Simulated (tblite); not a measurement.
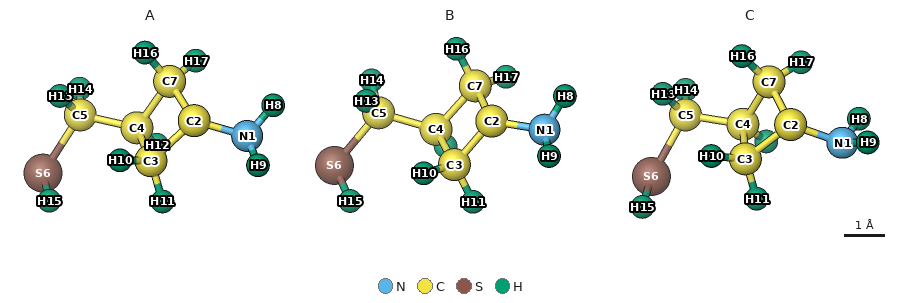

3 geometries from one relaxation of C5H10NS (multiplicity 2), in shuffled order. The picture is a ball-and-stick view, seen at a tilt.

Computed with tblite, GFN2-xTB geometry optimisation, gas phase. 

### Put them in the order of the run, from the start to the converged end.

C, A, B. They are steps 0, 29, 112, at +29.4 kcal/mol, +1.89 kcal/mol relative to the last. H8 moves most after the best rigid fit: 1.44 Å. By element the largest moves are H 1.44 Å, C 0.53 Å, N 0.53 Å, S 0.52 Å. Among the contacts that change: S6–H15 1.430 → 1.331 Å, C4–C7 1.502 → 1.546 Å, C5–H14 1.134 → 1.090 Å, N1–H8 1.052 → 1.011 Å. Among the angles between lasting bonds that change: C5–S6–H15 111.7° → 95.9°, H10–C3–H11 116.8° → 108.2°, N1–C2–C7 115.0° → 123.4°. After 112 geometry steps the energy has fallen by 29.4 kcal/mol.

Cost: the GFN2-xTB geometry optimisation behind this (17 atoms in its input) took 0.5 s on one thread of Intel Xeon 6975P-C, with a peak memory of 0.18 GiB. The host was shared with other jobs, which can slow a run.
